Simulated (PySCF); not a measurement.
**C5H5F3O2: a tour of settings**

Which settings matter for C5H5F3O2 (`O=C(O)/C=C\CC(F)(F)F`)?

Computed with PySCF 2.14.0, with density-fitted response routines of our own, on a single molecule, in the gas phase or a continuum. Atoms are numbered from 0 throughout.

**1. The molecule as given**

15 atoms, charge 0, multiplicity 1; geometry from: GFN2-xTB.

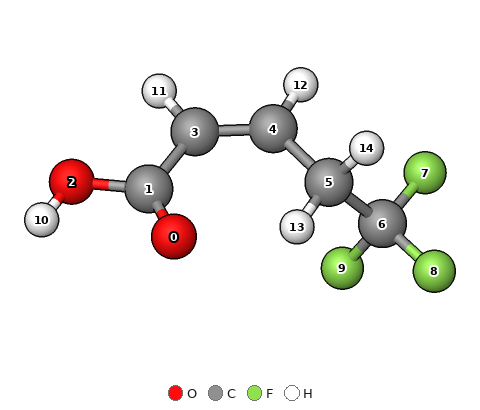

The starting geometry (oxygen red, carbon grey, fluorine green, hydrogen white), atoms numbered; sticks join atoms by distance.

**2. TDDFT and polarisability: wB97X/pcSseg-1**

What the job is given:

```
{"job": {"kind": "uv", "xc": "wB97X", "basis": "pcSseg-1", "nstates": 25, "ntriplets": 0, "tda": true}, "charge": 0, "multiplicity": 1}
O      1.660512     1.004506    -1.197429
C      1.919564    -0.082552    -0.741954
O      3.007082    -0.769827    -1.109520
C      1.139423    -0.837001     0.257942
C     -0.055259    -0.489955     0.729631
C     -0.827651     0.729589     0.337334
C     -2.190212     0.335053    -0.204212
F     -2.918714    -0.354949     0.690117
F     -2.922661     1.404152    -0.545141
F     -2.103622    -0.437536    -1.295119
H      3.510732    -0.277700    -1.776930
H      1.618448    -1.746308     0.588724
H     -0.545213    -1.132367     1.450959
H     -0.299262     1.298766    -0.429294
H     -0.997583     1.364119     1.211670
```

With the program's defaults for keys left out, this is: TDA wB97X/pcSseg-1, vertical, gas phase, core orbitals frozen in the response.

Launch:

```
$ OMP_NUM_THREADS=1 python probes_run.py task.json out
```

The driver reads the jobs from task.json and runs them one after another.

Standard output:

```text
coarse grid: 13960 points
cycle   1  E = -642.8917947981  dE =  2.134e+00  |g| = 1.340e+00  |ddm| = 3.454e+00
cycle   2  E = -642.8340434230  dE =  5.775e-02  |g| = 1.578e+00  |ddm| = 1.681e+00
cycle   3  E = -643.2218634472  dE = -3.878e-01  |g| = 1.566e-01  |ddm| = 9.439e-01
cycle   4  E = -643.2253429605  dE = -3.480e-03  |g| = 8.255e-02  |ddm| = 1.359e-01
cycle   5  E = -643.2265370852  dE = -1.194e-03  |g| = 1.468e-02  |ddm| = 5.808e-02
cycle   6  E = -643.2265924070  dE = -5.532e-05  |g| = 4.205e-03  |ddm| = 1.763e-02
cycle   7  E = -643.2265993473  dE = -6.940e-06  |g| = 1.174e-03  |ddm| = 6.249e-03
final grid: 140128 points
cycle   8  E = -643.3380507803  dE = -1.562e-04  |g| = 1.032e-02  |ddm| = 3.901e-02
cycle   9  E = -643.3380543784  dE = -3.598e-06  |g| = 9.673e-03  |ddm| = 1.162e-02
cycle  10  E = -643.3380668706  dE = -1.249e-05  |g| = 9.642e-04  |ddm| = 4.627e-03
cycle  11  E = -643.3380670539  dE = -1.832e-07  |g| = 5.408e-04  |ddm| = 1.210e-03
cycle  12  E = -643.3380671190  dE = -6.512e-08  |g| = 2.087e-04  |ddm| = 4.872e-04
cycle  13  E = -643.3380671290  dE = -1.004e-08  |g| = 4.552e-05  |ddm| = 2.060e-04
cycle  14  E = -643.3380671309  dE = -1.860e-09  |g| = 2.026e-05  |ddm| = 1.334e-04
cycle  15  E = -643.3380671310  dE = -1.523e-10  |g| = 5.904e-06  |ddm| = 3.412e-05
converged SCF energy = -643.3380671310

Static polarisability (au): isotropic 58.786, principal 38.522 55.932 81.904

Singlet excitations
state   eV       nm        f      main configurations
  1   5.1697    239.8   0.00058   H->L 0.63, H-1->L 0.28
  2   6.9397    178.7   0.50264   H-1->L 0.65, H->L 0.29
  3   7.8817    157.3   0.00396   H-4->L 0.40, H-3->L 0.40
  4   8.0125    154.7   0.12548   H-2->L 0.86
  5   8.4502    146.7   0.00387   H-3->L 0.34, H-4->L 0.26, H-5->L 0.12
  6   8.9588    138.4   0.00006   H-7->L 0.66, H-8->L 0.09
  7   9.1789    135.1   0.01403   H-1->L+2 0.50, H->L+2 0.37
  8   9.2759    133.7   0.05560   H->L+1 0.42, H-1->L+1 0.15, H->L+3 0.09
  9   9.3617    132.4   0.03135   H->L+1 0.19, H->L+3 0.13, H->L+4 0.11
 10   9.6253    128.8   0.00416   H-2->L+1 0.92
 11   9.8066    126.4   0.03215   H-5->L 0.53, H-3->L 0.15, H-4->L 0.10
 12  10.3058    120.3   0.02831   H-13->L 0.27, H-8->L 0.20, H-10->L 0.16
 13  10.3317    120.0   0.25040   H-1->L+3 0.33, H->L+3 0.19, H-1->L+4 0.09
 14  10.3949    119.3   0.00084   H->L+2 0.49, H-1->L+2 0.24, H-1->L+3 0.08
 15  10.5467    117.6   0.01850   H-1->L+1 0.49, H->L+1 0.23
 16  10.6626    116.3   0.02500   H->L+4 0.32, H-1->L+4 0.31, H->L+3 0.14
 17  10.7123    115.7   0.00355   H-6->L 0.90
 18  10.9430    113.3   0.07864   H-1->L+4 0.20, H-1->L+3 0.15, H->L+6 0.13
 19  11.0002    112.7   0.01366   H-14->L 0.32, H-9->L 0.28
 20  11.1877    110.8   0.04622   H-2->L+4 0.20, H-2->L+3 0.16, H-1->L+5 0.11
 21  11.2046    110.7   0.00246   H-1->L+5 0.37, H->L+5 0.27
 22  11.4565    108.2   0.02571   H-9->L 0.13, H-11->L 0.10, H->L+6 0.09
 23  11.4981    107.8   0.00220   H-8->L 0.49, H-13->L 0.16, H-7->L 0.12
 24  11.5576    107.3   0.02698   H-14->L 0.24, H-9->L 0.15, H-1->L+6 0.09
 25  11.6359    106.6   0.04801   H-1->L+6 0.43, H->L+6 0.33
```

It took 46 s on 1 thread of Intel Xeon Platinum 8488C, shared host; peak memory 0.96 GiB.

Frontier orbitals and where they lie:

| orbital | eV | atoms |
| --- | --- | --- |
| HOMO−3 | -13.43 | C5 23 %, F8 15 %, C4 11 % |
| HOMO−2 | -12.24 | O2 52 %, O0 37 %, C1 5 % |
| HOMO−1 | -10.96 | C3 30 %, O0 30 %, C4 23 % |
| HOMO | -10.84 | O0 48 %, C3 19 %, C4 12 % |
| LUMO | 0.40 | C4 36 %, C3 20 %, C1 19 % |
| LUMO+1 | 3.52 | H10 78 %, O2 14 % |
| LUMO+2 | 3.67 | H12 30 %, H11 22 %, H14 18 % |

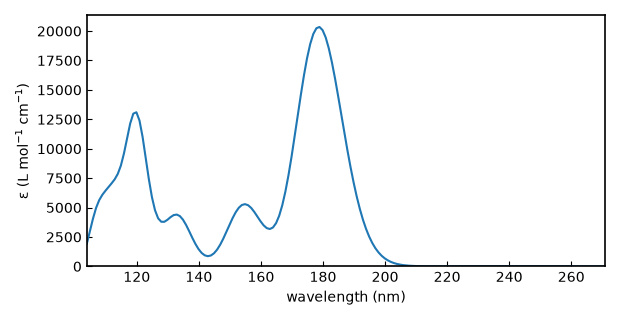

Absorption spectrum: each of the 25 states is a Gaussian band of 0.4 eV half-width at 1/e. Beyond the last state computed it falls off for lack of states.

Ground-state properties from the same run:

| property | computed |
| --- | --- |
| dipole moment (D) | 2.75 |
| polarisability (Å³) | 8.71 |
| HOMO–LUMO gap (eV) | 11.24 |
| −ε(HOMO) (eV) | 10.84 |

**3. Excited states and response: WP04/def2-SVPD**

Same as in step 2 but for these lines:

```diff
@@ -1,2 +1,2 @@
-{"job": {"kind": "uv", "xc": "wB97X", "basis": "pcSseg-1", "nstates": 25, "ntriplets": 0, "tda": true}, "charge": 0, "multiplicity": 1}
+{"job": {"kind": "uv", "xc": "WP04", "basis": "def2-SVPD", "nstates": 3, "ntriplets": 5, "tda": false, "scf": {"guess": "vsap", "conv": 1e-11}}, "charge": 0, "multiplicity": 1}
 O      1.660512     1.004506    -1.197429
```

Method: TDDFT WP04/def2-SVPD, vertical, gas phase, core orbitals frozen in the response.

Standard output:

```text
final grid: 140128 points
cycle   1  E = -654.3603826783  dE =  3.822e-01  |g| = 2.286e+00  |ddm| = 8.141e+00
cycle   2  E = -649.5574988980  dE =  4.803e+00  |g| = 5.027e+00  |ddm| = 1.153e+01
cycle   3  E = -655.3730585927  dE = -5.816e+00  |g| = 1.086e+00  |ddm| = 7.990e+00
cycle   4  E = -655.5994693986  dE = -2.264e-01  |g| = 2.899e-01  |ddm| = 2.133e+00
cycle   5  E = -655.6051678240  dE = -5.698e-03  |g| = 2.156e-01  |ddm| = 6.193e-01
cycle   6  E = -655.6135374862  dE = -8.370e-03  |g| = 5.693e-02  |ddm| = 3.036e-01
cycle   7  E = -655.6141519192  dE = -6.144e-04  |g| = 2.778e-02  |ddm| = 1.025e-01
cycle   8  E = -655.6142899683  dE = -1.380e-04  |g| = 6.827e-03  |ddm| = 3.627e-02
cycle   9  E = -655.6142987008  dE = -8.732e-06  |g| = 2.534e-03  |ddm| = 1.222e-02
cycle  10  E = -655.6143000265  dE = -1.326e-06  |g| = 7.672e-04  |ddm| = 4.545e-03
cycle  11  E = -655.6143001451  dE = -1.186e-07  |g| = 2.394e-04  |ddm| = 1.603e-03
cycle  12  E = -655.6143001560  dE = -1.085e-08  |g| = 9.372e-05  |ddm| = 5.604e-04
cycle  13  E = -655.6143001578  dE = -1.864e-09  |g| = 1.630e-05  |ddm| = 1.805e-04
cycle  14  E = -655.6143001579  dE = -4.593e-11  |g| = 5.541e-06  |ddm| = 3.880e-05
cycle  15  E = -655.6143001579  dE = -5.912e-12  |g| = 2.187e-06  |ddm| = 1.140e-05
converged SCF energy = -655.6143001579

Static polarisability (au): isotropic 67.774, principal 48.969 63.637 90.716

Singlet excitations
state   eV       nm        f      main configurations
  1   4.6130    268.8   0.00043   H->L 0.92
  2   6.0426    205.2   0.31990   H-1->L 0.88
  3   6.7127    184.7   0.08218   H-2->L 0.93

Triplet excitations (Tamm-Dancoff, eV): 3.7112 4.2849 5.3670 7.0002 7.4287
```

It took 58 s on 1 thread of Intel Xeon Platinum 8488C, shared host; peak memory 1.1 GiB.

This run: HOMO -9.56 eV, LUMO -4.11 eV; lowest singlet 4.61 eV.

**4. Shielding tensors: wB97X/pcSseg-1**

Same as in step 3 but for these lines:

```diff
@@ -1,4 +1,4 @@
-{"job": {"kind": "uv", "xc": "WP04", "basis": "def2-SVPD", "nstates": 3, "ntriplets": 5, "tda": false, "scf": {"guess": "vsap", "conv": 1e-11}}, "charge": 0, "multiplicity": 1}
+{"job": {"kind": "nmr", "xc": "wB97X", "basis": "pcSseg-1", "pop": false, "scf": {"max_cycle": 63}}, "charge": 0, "multiplicity": 1}
 O      1.660512     1.004506    -1.197429
-C      1.919564    -0.082552    -0.741954
+C      1.790038     0.460977    -0.969692
 O      3.007082    -0.769827    -1.109520
```

Level: GIAO wB97X/pcSseg-1 NMR shielding, non-relativistic, gas phase.

Standard output:

```text
final grid: 140128 points
cycle   1  E = -639.9018692395  dE =  4.916e+00  |g| = 1.746e+00  |ddm| = 3.661e+00
cycle   2  E = -639.8200596514  dE =  8.181e-02  |g| = 1.843e+00  |ddm| = 2.586e+00
cycle   3  E = -640.3707070727  dE = -5.506e-01  |g| = 3.642e-01  |ddm| = 1.748e+00
cycle   4  E = -640.3940527385  dE = -2.335e-02  |g| = 1.033e-01  |ddm| = 3.195e-01
cycle   5  E = -640.3960395067  dE = -1.987e-03  |g| = 3.513e-02  |ddm| = 9.493e-02
cycle   6  E = -640.3963191732  dE = -2.797e-04  |g| = 1.068e-02  |ddm| = 3.814e-02
cycle   7  E = -640.3963657425  dE = -4.657e-05  |g| = 3.096e-03  |ddm| = 2.046e-02
cycle   8  E = -640.3963723232  dE = -6.581e-06  |g| = 1.255e-03  |ddm| = 1.073e-02
cycle   9  E = -640.3963730604  dE = -7.372e-07  |g| = 4.662e-04  |ddm| = 2.988e-03
cycle  10  E = -640.3963731614  dE = -1.010e-07  |g| = 1.701e-04  |ddm| = 1.184e-03
cycle  11  E = -640.3963731736  dE = -1.219e-08  |g| = 5.361e-05  |ddm| = 3.831e-04
cycle  12  E = -640.3963731746  dE = -9.773e-10  |g| = 2.585e-05  |ddm| = 1.447e-04
converged SCF energy = -640.3963731746

GIAO shielding tensors (ppm)
atom      isotropic    diamagn.    paramagn.     s11        s22        s33       span
  0 O       99.439     392.436    -292.997    -56.396     40.484    314.229    370.625
  1 C       57.056     289.519    -232.463    -77.026    -51.003    299.197    376.223
  2 O       50.690     398.094    -347.404   -123.137    -59.080    334.288    457.425
  3 C        4.154     254.162    -250.008   -110.930     36.665     86.727    197.657
  4 C       56.059     258.422    -202.364    -61.919     76.948    153.148    215.067
  5 C      151.231     249.470     -98.239    134.385    147.955    171.353     36.968
  6 C       55.429     244.041    -188.612     53.109     54.993     58.186      5.076
  7 F      261.305     473.349    -212.044    173.602    263.990    346.323    172.721
  8 F      255.760     470.089    -214.329    167.340    254.960    344.978    177.638
  9 F      258.256     475.608    -217.353    172.364    262.234    340.170    167.806
 10 H       30.302      32.829      -2.527     24.095     28.182     38.631     14.536
 11 H       23.411      31.598      -8.188     19.482     23.477     27.273      7.792
 12 H       25.947      31.864      -5.917     22.776     26.100     28.964      6.188
 13 H       29.326      30.474      -1.148     25.093     28.515     34.371      9.278
 14 H       29.055      28.881       0.174     25.287     28.197     33.681      8.395
```

It took 38 s on 1 thread of Intel Xeon Platinum 8488C, shared host; peak memory 1 GiB.

A normal end doesn't make this result sound: one atom of the first bond was moved so that the bond is 0.5 times as long.

(Part 1 of 2 ends here.)
